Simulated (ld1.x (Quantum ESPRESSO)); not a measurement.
**Pseudopotential generation for cerium: TM, PBEsol**

Task: generate the file, and judge it by its errors in other configurations, its logarithmic derivatives, its ghosts and its cutoff.

Method: ld1.x (Quantum ESPRESSO) 7.5, PBEsol, scalar-relativistic.

## (1) The atom and the settings

The settings as typed:

```json
{"element": "cerium (Ce, Z = 58)", "type": "norm-conserving Troullier–Martins (Kleinman–Bylander form)", "frozen core": "[Xe]", "valence charge": "4", "reference configuration": "4f1 5d1 6s1 6p1", "partial waves": "6p (bound): rc 3.35 bohr; 5d (bound): rc 3.35 bohr; 4f (bound): rc 1.40 bohr; 6s (bound): rc 3.70 bohr", "local potential": "the s channel", "core correction": "not asked for"}
```

An earlier all-electron run gives the scale for the radii.

All-electron outer shells of the reference configuration (PBEsol, scalar-relativistic, ld1.x):

```csv
shell,level (eV),outermost node (bohr),outermost maximum (bohr)
5s,-41.76,0.75,1.37
5p,-24.35,0.81,1.55
4f,-6.56,–,0.71
6s,-4.39,1.81,3.68
5d,-3.97,0.92,2.15
6p,-1.87,2.14,4.84
```

## (2) Generating the potential

File Ce.in:

```
 &input
   title='Ce', zed=58., rel=1, dft='PBESOL', iswitch=3,
   config='[Xe] 4f1 5d1 6s1 6p1',
   nld=4, rlderiv=4.00, eminld=-2.0, emaxld=5.0, deld=0.02
 /
 &inputp
   pseudotype=2, tm=.true., lloc=0,
   nlcc=.false.,
   file_pseudopw='Ce.UPF', file_wfcaegen='ae.wfc', file_wfcncgen='nc.wfc', file_beta='beta', file_chi='chi'
 /
4
6P  2  1   1.00   0.00  3.35  3.35  0.0
5D  3  2   1.00   0.00  3.35  3.35  0.0
4F  4  3   1.00   0.00  1.40  1.40  0.0
6S  1  0   1.00   0.00  3.70  3.70  0.0
 &test
   configts(1)='4f1 5d1 6s1 6p1'
 /
```

The run is started by

```bash
$ ld1.x < Ce.in > Ce.out
```

Output in Ce.out (without the banner and most projector matrices):

```text
     Program LD1 v.7.5
     --------------------------- All-electron run ----------------------------

     Ce
     scalar relativistic calculation

     atomic number is 58.00
     dft =PBESOL   lsd =0 sic =0 latt =0  beta=0.20 tr2=1.0E-14
     Exchange-correlation= PBESOL
                           (   1   4  10   8   0   0   0)
     mesh =1255 r(mesh) = 100.94310 a.u. xmin = -7.00 dx = 0.01250
     1 Ry =  13.60569312 eV, c = 137.03599908

     n l     nl                  e(Ry)          e(Ha)          e(eV)
     1 0     1S 1( 2.00)     -2958.6166     -1479.3083    -40254.0300
     2 0     2S 1( 2.00)      -473.8109      -236.9054     -6446.5251
     2 1     2P 1( 6.00)      -424.4075      -212.2037     -5774.3576
     3 0     3S 1( 2.00)      -102.0781       -51.0390     -1388.8430
     3 1     3P 1( 6.00)       -86.3685       -43.1842     -1175.1028
     4 0     4S 1( 2.00)       -20.7076       -10.3538      -281.7409
     4 1     4P 1( 6.00)       -15.5785        -7.7893      -211.9567
     3 2     3D 1(10.00)       -64.0415       -32.0207      -871.3284
     5 0     5S 1( 2.00)        -3.0690        -1.5345       -41.7555
     5 1     5P 1( 6.00)        -1.7897        -0.8948       -24.3498
     4 2     4D 1(10.00)        -8.1981        -4.0991      -111.5415
     4 3     4F 1( 1.00)        -0.4819        -0.2410        -6.5569
     5 2     5D 1( 1.00)        -0.2917        -0.1458        -3.9685
     6 0     6S 1( 1.00)        -0.3229        -0.1614        -4.3930
     6 1     6P 1( 1.00)        -0.1373        -0.0687        -1.8681

     final scf error:  9.5E-15 reached in  32 iterations

     Etot =  -17714.016927 Ry,   -8857.008463 Ha, -241011.478282 eV

     Ekin =   18774.673429 Ry,    9387.336714 Ha,  255442.445157 eV
     Encl =  -42911.953974 Ry,  -21455.976987 Ha, -583846.877075 eV
     Eh   =    6834.820189 Ry,    3417.410094 Ha,   92992.466040 eV
     Exc  =    -411.556571 Ry,    -205.778285 Ha,   -5599.512405 eV

     normalization and overlap integrals

     s(1S/1S) =  1.000000  <r> =   0.0246  <r2> =    0.0008  r(max) =   0.0158
     s(2S/2S) =  1.000000  <r> =   0.1052  <r2> =    0.0131  r(max) =   0.0887
     s(2P/2P) =  1.000000  <r> =   0.0924  <r2> =    0.0104  r(max) =   0.0717
     s(3S/3S) =  1.000000  <r> =   0.2788  <r2> =    0.0888  r(max) =   0.2534
     s(3P/3P) =  1.000000  <r> =   0.2768  <r2> =    0.0888  r(max) =   0.2502
     s(4S/4S) =  1.000000  <r> =   0.6375  <r2> =    0.4584  r(max) =   0.5928
     s(4P/4P) =  1.000000  <r> =   0.6750  <r2> =    0.5179  r(max) =   0.6154
     s(3D/3D) =  1.000000  <r> =   0.2537  <r2> =    0.0758  r(max) =   0.2049
     s(5S/5S) =  1.000000  <r> =   1.5159  <r2> =    2.5809  r(max) =   1.3697
     s(5P/5P) =  1.000000  <r> =   1.7557  <r2> =    3.4918  r(max) =   1.5520
     s(4D/4D) =  1.000000  <r> =   0.7445  <r2> =    0.6428  r(max) =   0.6551
     s(4F/4F) =  1.000000  <r> =   1.1000  <r2> =    1.6037  r(max) =   0.7061
     s(5D/5D) =  1.000000  <r> =   2.8571  <r2> =    9.8023  r(max) =   2.1480
     s(6S/6S) =  1.000000  <r> =   4.2653  <r2> =   20.5574  r(max) =   3.6769
     s(6P/6P) =  1.000000  <r> =   5.6660  <r2> =   36.5210  r(max) =   4.8407

     ------------------------ End of All-electron run ------------------------

     --------------------- Generating NC pseudopotential ---------------------

      Generating local pot.: lloc=0, matching radius rcloc =   3.7000

      Wfc   6P  rcut= 3.369  Using Troullier-Martins method

      Wfc   5D  rcut= 3.369  Using Troullier-Martins method

      Wfc   4F  rcut= 1.404  Using Troullier-Martins method

     ------------------- End of pseudopotential generation -------------------

     [... the all-electron block is printed once more ...]


     Computing logarithmic derivative in   3.98815
     Message from routine run_pseudo:
     Warning: convergence not achieved
     Computing logarithmic derivative in   3.98815
     Computing the partial wave expansion
       no projector for channel:   0
     R is outside the sphere for l=    1 j= 0.00
     R is outside the sphere for l=    2 j= 0.00
     R is outside the sphere for l=    3 j= 0.00

     ---------------------- Testing the pseudopotential ----------------------

     Ce
     scalar relativistic calculation

     atomic number is 58.00   valence charge is  4.00
     dft =PBESOL   lsd =0 sic =0 latt =0  beta=0.20 tr2=1.0E-14
     mesh =1255 r(mesh) = 100.94310 xmin = -7.00 dx = 0.01250

     n l     nl             e AE (Ry)        e PS (Ry)    De AE-PS (Ry)
     4 3     4F   1( 1.00)       -0.48192       -0.48191       -0.00001
     3 2     5D   1( 1.00)       -0.29168       -0.29168        0.00000
     1 0     6S   1( 1.00)       -0.32288       -0.32288        0.00000
     2 1     6P   1( 1.00)       -0.13730       -0.13730       -0.00000

     eps = 2.1E-11  iter =201

     Etot =  -17714.016927 Ry,   -8857.008463 Ha, -241011.478282 eV
     Etotps =    -5.242032 Ry,      -2.621016 Ha,     -71.321479 eV

     Ekin =      22.027620 Ry,      11.013810 Ha,     299.701043 eV
     Encl =      -6.812788 Ry,      -3.406394 Ha,     -92.692700 eV
     Ehrt =       4.474343 Ry,       2.237171 Ha,      60.876538 eV
     Ecxc =      -1.578489 Ry,      -0.789245 Ha,     -21.476443 eV
     Epseu=     -23.352718 Ry,     -11.676359 Ha,    -317.729918 eV

     ---------------------- End of pseudopotential test ----------------------
```

Run time: 4.4 s. Hardware: 1 thread of Neoverse-V1, shared host. This counts the later configuration tests of the new file too.

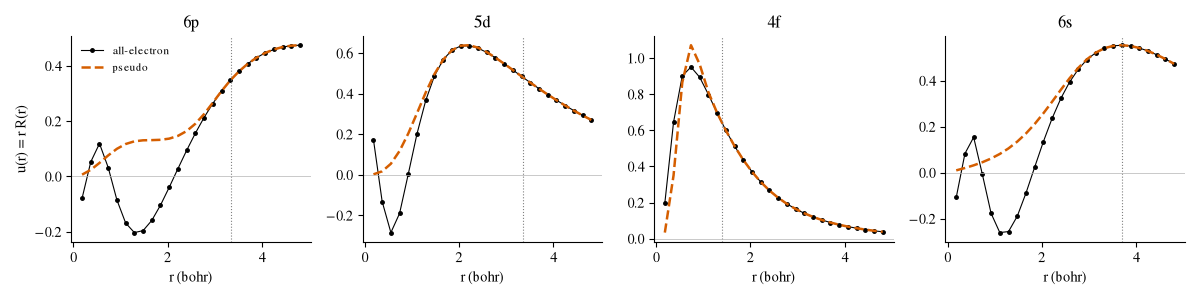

All-electron and pseudo partial waves (6p, 5d, 4f, 6s), with the matching radii dotted. The curves join 26 sampled radii, too few to resolve the innermost nodes.

(Part 1 of 2 ends here.)
